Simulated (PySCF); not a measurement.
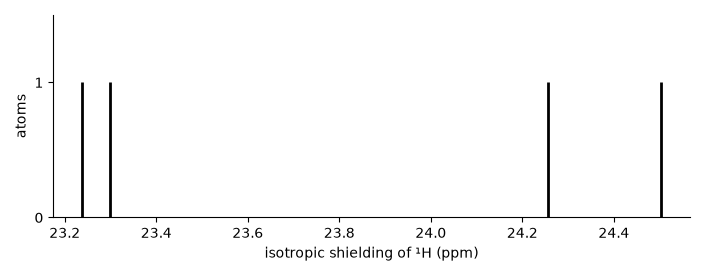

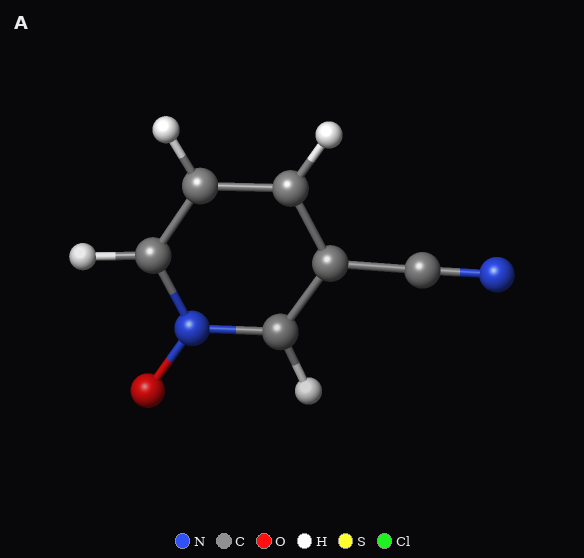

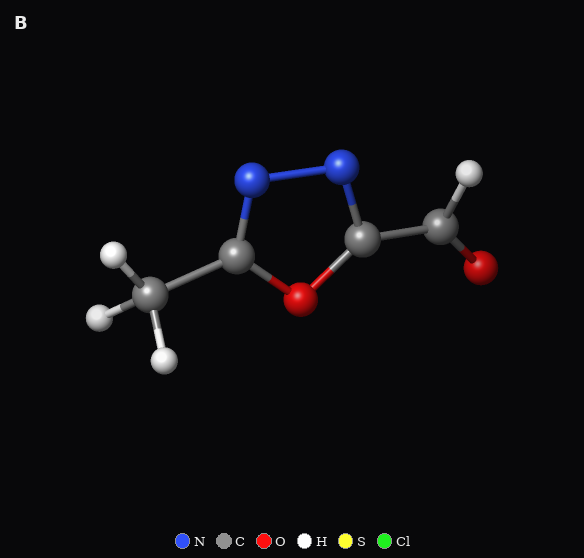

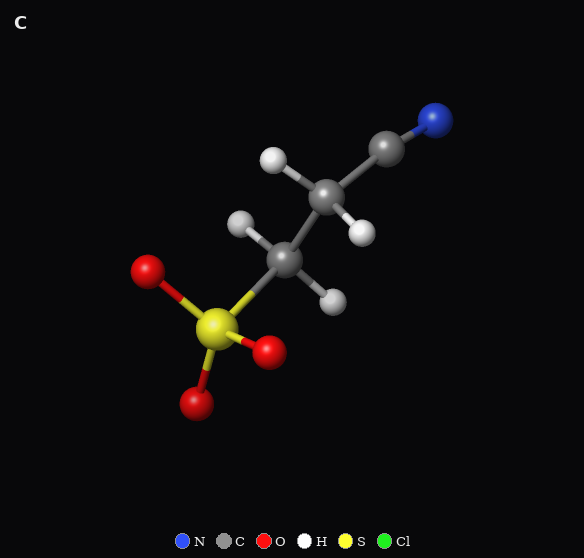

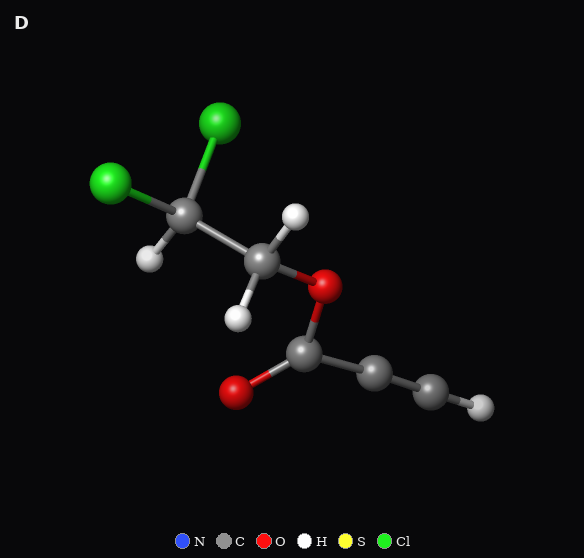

The sticks are computed shieldings of one of the molecules, for one fixed geometry (GFN2-xTB) with near-equal lines merged to their mean. Low shielding means a high chemical shift. Method: GIAO PBE0/pcSseg-1 NMR shielding, non-relativistic, gas phase (PySCF 2.14.0).

### Match the spectrum to a structure.

A, `N#Cc1ccc[n+]([O-])c1`. Its 4 H atoms give lines at 23.24, 23.30, 24.26, 24.50 ppm.

Run times: 4 timed runs behind this (PBE0/pcSseg-1 NMR shielding; inputs of 12 to 13 atoms) needed 29 to 50 s of wall time each, on one thread of Arm Neoverse N1. The hosts were shared with other jobs, which can slow a run.
